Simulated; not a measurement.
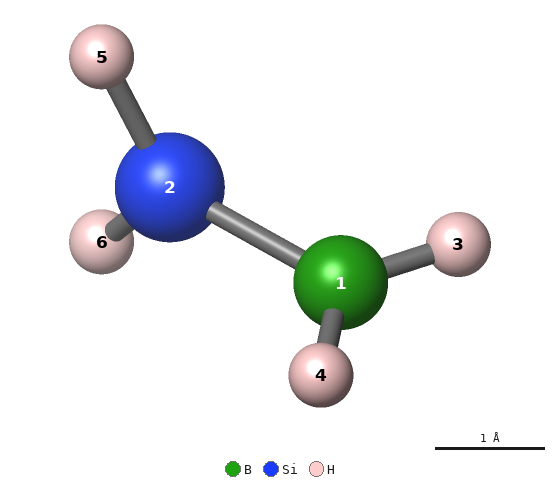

The view is orthographic, and the bar gives the scale. State: charge +1, singlet. The geometry was computed by an optimisation with PBE0-D4/def2-TZVP. No frequency run is at hand to confirm it as a minimum.

Reconstruct the coordinates (Å) as seen: x to the right, y up, z towards the viewer, origin at the mean of the atomic positions.

```xyz
6
BH4Si
B    0.85  -0.47   0.45
Si  -0.73   0.41  -0.38
H    1.94  -0.12   0.11
H    0.67  -1.33   1.25
H   -1.36   1.61   0.19
H   -1.36  -0.10  -1.62
```

Run time: the PBE0-D4/def2-TZVP relaxation behind this (6 atoms in its input) took 11 s of wall time on 2 threads of Arm Neoverse V2. The host was shared, so the time is rough. The program was a development build.
